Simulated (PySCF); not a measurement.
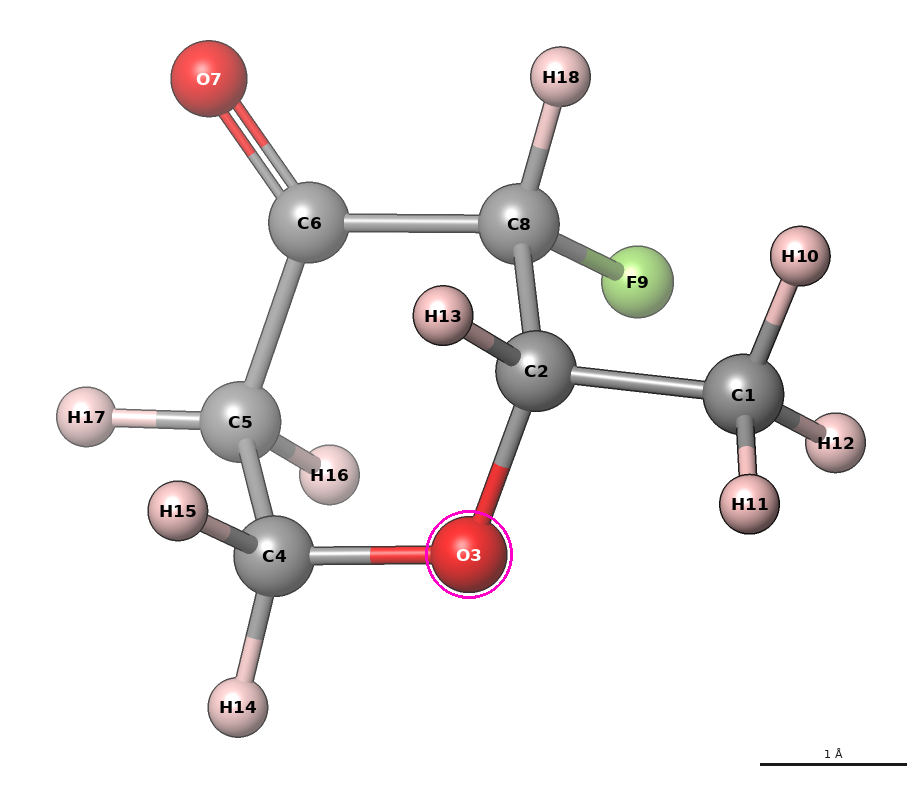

Orthographic view. Distant atoms are faded towards the background colour. Computed geometry: PBE0-D3(BJ)/def2-SVP optimisation. No frequency run is at hand to confirm it as a minimum.

Name the neighbours of the circled atom.

The circled atom is O3; it is bonded to C2, C4.

Of C4 and C5, which is nearer the viewer?

C4; the bond to C5 points away from the viewer, so it looks shorter than its 1.54 Å.

Which atom is farthest from the viewer?

H16, 2.1 Å behind the mean position.

What is the shortest path along bonds from the circled atom to H17?

O3–C4–C5–H17, 3 bonds; through space the two are 3.38 Å apart.

The PBE0-D3(BJ)/def2-SVP geometry optimisation behind this (18 atoms in its input) took 6 min (wall time) on one thread of Arm Neoverse N1, with a peak memory of 0.79 GiB. The host was shared with other jobs, which can slow a run.
